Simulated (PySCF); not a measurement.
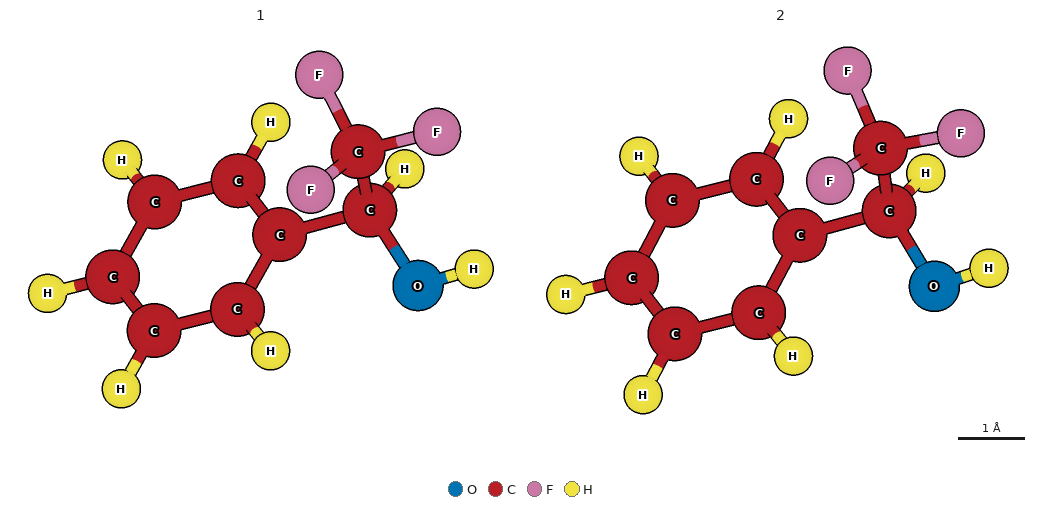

Two geometries of C₈H₇F₃O, drawn at one scale. One is the start of a relaxation, the other its converged end. Style: ball-and-stick. Shown at a tilt.

Method: PBE0-D3(BJ)/def2-SVP geometry optimisation, gas phase in PySCF. 

Q: Which one is relaxed?

A: Structure 2 is the relaxed one. The start comes from GFN2-xTB. The energy falls by 1.35 kcal/mol in 5 geometry steps. Largest force component: 0.56 eV/Å at the start, 0.015 eV/Å at the end. The atom that moves furthest after the best rigid fit is an F atom (0.18 Å). By element the largest moves are F 0.18 Å, H 0.15 Å, O 0.12 Å, C 0.07 Å. Near-neighbour distances that change, for instance: C–H 1.080 → 1.093 Å, C–C 1.541 → 1.530 Å, C–C 1.385 → 1.394 Å, C–F 1.339 → 1.332 Å. Bond angles that change, for instance: C–C–C 108.6° → 110.9°.

The PBE0-D3(BJ)/def2-SVP geometry optimisation behind this (19 atoms in its input) took 2.1 min of wall time on one thread (processor not recorded).
